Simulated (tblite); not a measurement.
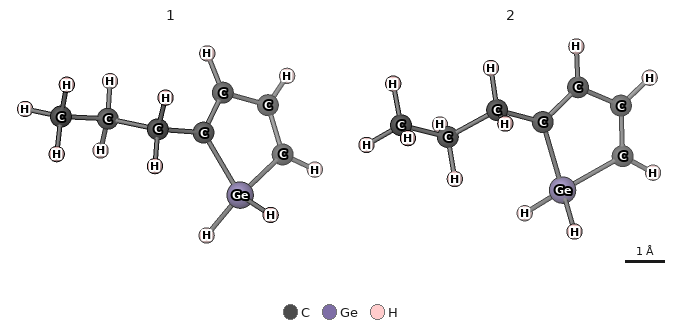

Two geometries of C7H12Ge, drawn at one scale. One is the start of a relaxation, the other its converged end. Style: ball-and-stick. Shown at a tilt.

These are results of GFN2-xTB geometry optimisation, gas phase (tblite 0.8.0), not measurements. 

Question: Which one is relaxed?

Answer: Structure 2 is the relaxed one. The largest moves after the best rigid fit, 1.20 Å, are those of H atoms. Largest moves by element: H 1.20 Å, Ge 0.63 Å, C 0.51 Å. Near-neighbour distances that change, for instance: C–Ge 1.898 → 1.968 Å, C–Ge 1.903 → 1.949 Å, Ge–H 1.549 → 1.503 Å, C–H 1.122 → 1.093 Å. Among the angles between lasting bonds that change: H–Ge–H 117.1° → 107.0°, Ge–C–H 124.7° → 129.2°, C–C–Ge 111.7° → 107.5°. Among other motions, torsion angles change about C–C by about 65°. Over 144 geometry steps the energy falls by 8.00 kcal/mol.

Cost: the GFN2-xTB geometry optimisation behind this (20 atoms in its input) took 3.5 s on one thread of Intel Xeon at 2.5 GHz, with a peak memory of 0.18 GiB. The host was shared with other jobs, which can slow a run.
